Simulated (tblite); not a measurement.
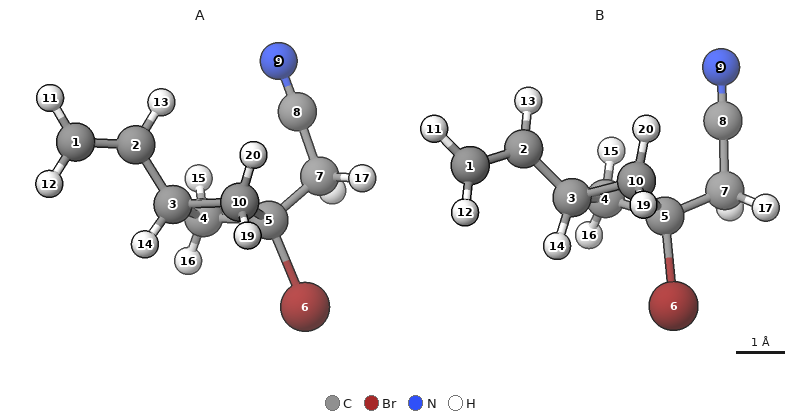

Two geometries of C$_{8}$H$_{10}$BrN, drawn at one scale. One is the start of a relaxation, the other its converged end. Style: ball-and-stick. Shown at a tilt.

Level of theory: tblite, GFN2-xTB geometry optimisation, gas phase. 

Question: Which one is relaxed?

Answer: Structure A is the relaxed one. The largest move after the best rigid fit is that of the N atom, 0.91 Å. By element the largest moves are N 0.91 Å, H 0.81 Å, Br 0.77 Å, C 0.57 Å. Near-neighbour distances that change, for instance: Br–C 1.940 → 1.985 Å, C–C 1.360 → 1.320 Å, C–C 1.489 → 1.526 Å, C–C 1.477 → 1.442 Å. Among the angles between lasting bonds that change: C–C–H 123.1° → 115.2°, C–C–C 116.5° → 124.1°, H–C–H 123.4° → 116.3°. Among other motions, torsion angles change about C–C by about 25°, C–C by about 25°, C–C by about 25°. Over 109 geometry steps the energy falls by 15.7 kcal/mol. The run took 1.1 s on 1 thread of INTEL(R) XEON(R) PLATINUM 8581C CPU @ 2.10GHz, with other jobs on the host.

Hardware used: one thread of Intel Xeon Platinum 8581C. The machine was shared with other jobs.
